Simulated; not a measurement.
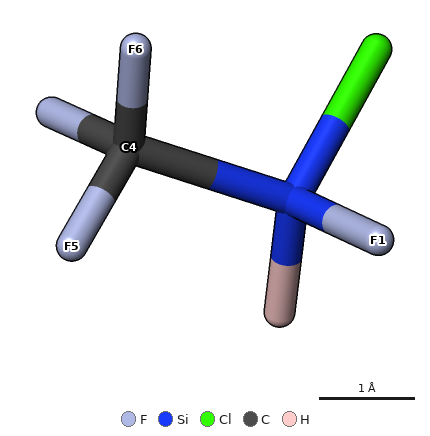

CHClF4Si, before the relaxation. The picture is a stick view, seen at a tilt.

The start comes from PBE-D4/def2-SVP.

The calculation used RKS PBE0-D4/def2-TZVP.

Input file:
```yaml
crystal:
  periodic: [false, false, false]
  atoms:
    - {symbol: F, position_ang: [-0.927884, -1.872372, 0.324531]}
    - {symbol: Si, position_ang: [0.311419, -0.900151, -0.086007]}
    - {symbol: Cl, position_ang: [1.820332, -1.094134, 1.291473]}
    - {symbol: C, position_ang: [-0.348078, 0.918982, -0.026816]}
    - {symbol: F, position_ang: [-1.354267, 1.070133, -0.927684]}
    - {symbol: F, position_ang: [-0.821914, 1.269127, 1.188704]}
    - {symbol: F, position_ang: [0.635178, 1.793615, -0.360569]}
    - {symbol: H, position_ang: [0.777314, -1.242300, -1.459431]}
basis:
  gaussian: {orbitals: def2-TZVP}
hamiltonian: {xc: pbe0, dispersion: d4}
relax: {f_tol: 0.005, max_steps: 150}
```

**Where does the relaxation end?**

The largest move after the best rigid fit is that of F1, 0.043 Å. By element the largest moves are F 0.043 Å, Cl 0.038 Å, H 0.028 Å, C 0.013 Å, Si 0.007 Å. Some distances before and after: F1–Si2 1.628 → 1.582 Å, Si2–Cl3 2.052 → 2.019 Å, Si2–H8 1.490 → 1.471 Å, C4–F5 1.359 → 1.344 Å. Over 7 geometry steps the energy falls by 1.63 kcal/mol. Largest force component: 1.1 eV/Å at the start, 0.0012 eV/Å at the end.

Step by step:

```json
{"step": "0", "E − E(0), kcal/mol": "0.00", "largest force component, eV/Å": "1.1320"}
{"step": "1", "E − E(0), kcal/mol": "-1.28", "largest force component, eV/Å": "0.7008"}
{"step": "2", "E − E(0), kcal/mol": "-1.62", "largest force component, eV/Å": "0.0988"}
{"step": "3", "E − E(0), kcal/mol": "-1.63", "largest force component, eV/Å": "0.0181"}
{"step": "4", "E − E(0), kcal/mol": "-1.63", "largest force component, eV/Å": "0.0090"}
{"step": "5", "E − E(0), kcal/mol": "-1.63", "largest force component, eV/Å": "0.0081"}
{"step": "6", "E − E(0), kcal/mol": "-1.63", "largest force component, eV/Å": "0.0010"}
{"step": "7", "E − E(0), kcal/mol": "-1.63", "largest force component, eV/Å": "0.0012"}
```

Final geometry:

```xyz
8

F    -0.9071   -1.8418    0.3019
Si    0.3082   -0.9057   -0.0834
Cl    1.7842   -1.0854    1.2826
C    -0.3463    0.9060   -0.0294
F    -1.3583    1.0696   -0.8988
F    -0.7953    1.2614    1.1799
F     0.6182    1.7748   -0.3744
H     0.7885   -1.2360   -1.4343
```

Cost: the PBE0-D4/def2-TZVP relaxation behind this (8 atoms in its input) took 44 s on 4 threads (processor not recorded). The program was a development build.
